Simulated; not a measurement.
System: CoC2S2N2, space group P1 (No. 1), 7 atoms in the cell, a distorted cell, cell charge −2 e.

Space group P1 (No. 1). a = 3.683 Å, b = 5.593 Å, c = 6.113 Å, α = 74.19°, β = 89.73°, γ = 70.84°
| atom | site | symmetry | x | y | z |
| --- | --- | --- | --- | --- | --- |
| Co | 1a | 1 | 0.9981 | 0.9975 | 0.0051 |
| N | 1a | 1 | 0.8588 | 0.2826 | 0.1685 |
| N | 1a | 1 | 0.1388 | 0.7247 | 0.8300 |
| C | 1a | 1 | 0.7628 | 0.4785 | 0.2160 |
| C | 1a | 1 | 0.2364 | 0.5255 | 0.7827 |
| S | 1a | 1 | 0.6254 | 0.7562 | 0.2595 |
| S | 1a | 1 | 0.3813 | 0.2421 | 0.7405 |

Method: DFT with r2SCAN, PAW plane waves, spin-polarised, 5×4×3 k mesh, 500 eV cutoff, Fermi-Dirac smearing of 0.017 eV.

Predict the main features of the density of states.

It is a half-metal: only one spin has states at the Fermi level. The density of states at the Fermi level is about 2.5 per eV and cell (mean within 0.25 eV), or 0.36 per atom. By projected weight, the states within 0.3 eV of the Fermi level are Co 3d (55 %), N 2p (20 %) and C 2p (20 %). At the Fermi level spin up gives about 0.002 and spin down about 2.5 states per eV, a polarisation (up − down)/(up + down) of about −1.0. The two spin channels differ: the cell has a net moment of 1.0 μB, with spin up in the majority.

The cell carries a charge of -2 e on a uniform background.

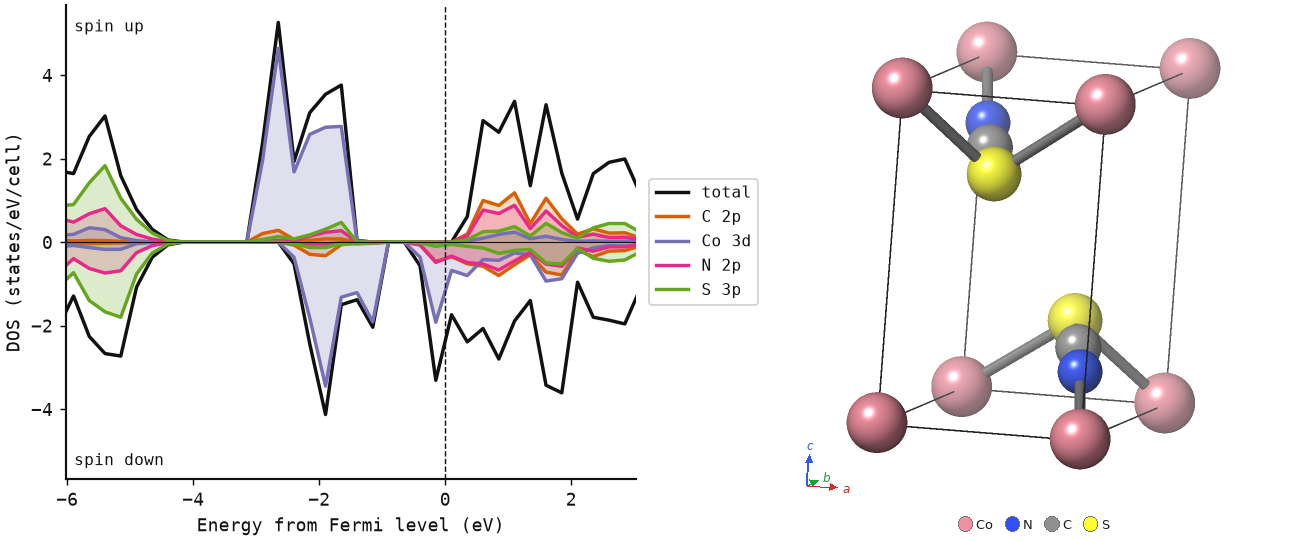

Density of states, beside the structure. Energies are counted from the Fermi level. The partial curves are projected on Löwdin-orthogonalised atomic shells. Spin-down states are drawn negative.

Time and hardware: the run behind this (7 atoms in its input) took 2.6 min (wall time) on one thread (processor not recorded). The program was a development build.
